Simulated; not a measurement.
# States layer by layer in four layers of alpha-Ga₂Se₃ ferroelectric layer

The density of states of four layers of alpha-Ga₂Se₃ ferroelectric layer, projected onto the atoms of each layer (PBE-D3(BJ), 12 × 12 k-points in the plane). Symbols along the top name the layers, the dashed line is the Fermi level. The brightest or darkest 1 % of values share one colour.

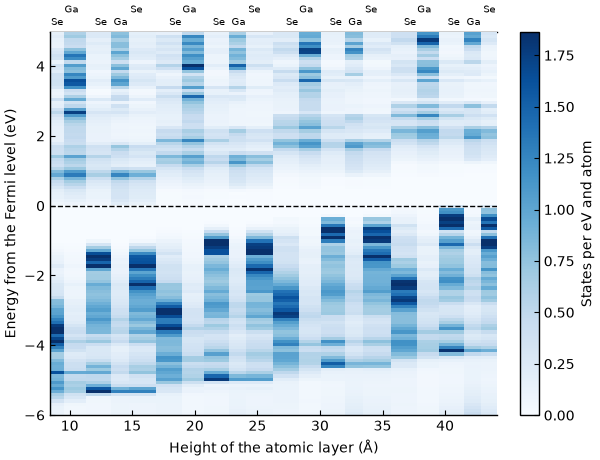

Within 1 eV of the Fermi level the Se layers at 40.7 and 43.5 Å have the most states, 0.63 per eV and atom, and the Ga layers at 28.9 and 38.3 Å the fewest, 0.03. The sheet is a model: the run doesn't tell whether it can be made.

Unless a measurement is named, the values are calculated.

Measured cost: 4.8 min on 4 threads of Arm Neoverse V2, shared host (SCF, bands and DOS, PBE-D3(BJ), Ga2Se3, 20 atoms, k-mesh 12×12×1, cutoff 420 eV).
